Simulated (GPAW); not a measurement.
# Convergence calculation, with input and output: CH₃AlN (charge −1)

- system: CH₃AlN, charge −1
- method: OLYP/real-space grid, RKS, scalar-relativistic datasets (GPAW 26.7.0)

The geometry comes from this level: GFN2-xTB.

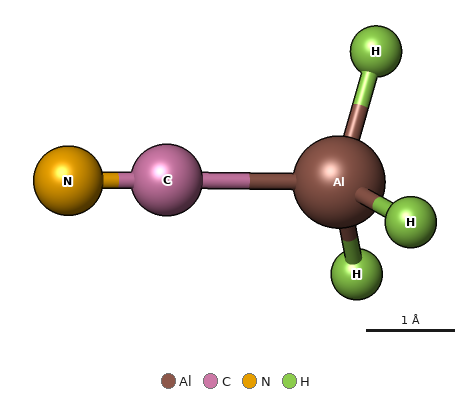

**Figure 1.** The structure as given in the input (ball-and-stick view, seen at a tilt). Sticks mark near contacts. Bond lengths as drawn: Al–C 2.03 Å, Al–H 1.61 to 1.62 Å and C–N 1.16 Å.

Summary:

```tsv
quantity	value
outcome	converged
hardware	1 thread of Intel Xeon @ 2.90GHz (Ice Lake), 192 GiB of memory available, shared host
wall time	1.7 min
peak memory	1 GiB
```

Notes:

The record of the run, not the program, notes: datasets made with stock radii, not tested.

Input (run.py):
```python
import numpy as np
from ase import Atoms
from ase.units import Debye
from gpaw import GPAW, setup_paths
from gpaw.atom.configurations import parameters
from gpaw.atom.generator import Generator

# Atomic positions
atoms = Atoms(["Al", "C", "N", "H", "H", "H"],
    positions=[[ -0.006940,   0.007910,  -0.620420],
               [  0.003570,  -0.008410,   1.405440],
               [  0.029370,  -0.033690,   2.563760],
               [  1.527250,   0.022600,  -1.121070],
               [ -0.786890,   1.336660,  -1.107190],
               [ -0.766370,  -1.325080,  -1.120530]])
atoms.center(vacuum=4.5)

# Generate the setups first
for symbol in ["Al", "C", "H", "N"]:
    Generator(symbol, xcname="GGA_X_OPTX+GGA_C_LYP", scalarrel=True, nofiles=True, txt=None).run(**parameters[symbol])
setup_paths.insert(0, ".")

energies, dipoles, levels = [], [], []
for nbands in [9, 10, 13, 18]:
    calc = GPAW(mode="fd",
                h=0.2,
                xc="GGA_X_OPTX+GGA_C_LYP",
                charge=-1,
                occupations={"name": "fermi-dirac", "width": 0.01},
                maxiter=150,
                txt=f'nbands_{nbands}.txt',
                nbands=nbands)
    atoms.calc = calc
    energies.append(atoms.get_potential_energy())
    dipoles.append(np.linalg.norm(atoms.get_dipole_moment()) / Debye)
    levels.append(calc.get_homo_lumo())
    print(f'nbands = {nbands}: E = {energies[-1]:.4f} eV, dipole = {dipoles[-1]:.3f} D, HOMO = {levels[-1][0]:.3f} eV, {calc.get_number_of_iterations()} iterations')
```

Command:
```bash
python3 run.py
```

Log:
```
nbands = 9: E = -30.8580 eV, dipole = 47.536 D, HOMO = -1.780 eV, 16 iterations
nbands = 10: E = -30.8580 eV, dipole = 47.537 D, HOMO = -1.780 eV, 14 iterations
nbands = 13: E = -30.8580 eV, dipole = 47.537 D, HOMO = -1.780 eV, 14 iterations
nbands = 18: E = -30.8580 eV, dipole = 47.537 D, HOMO = -1.780 eV, 14 iterations
```
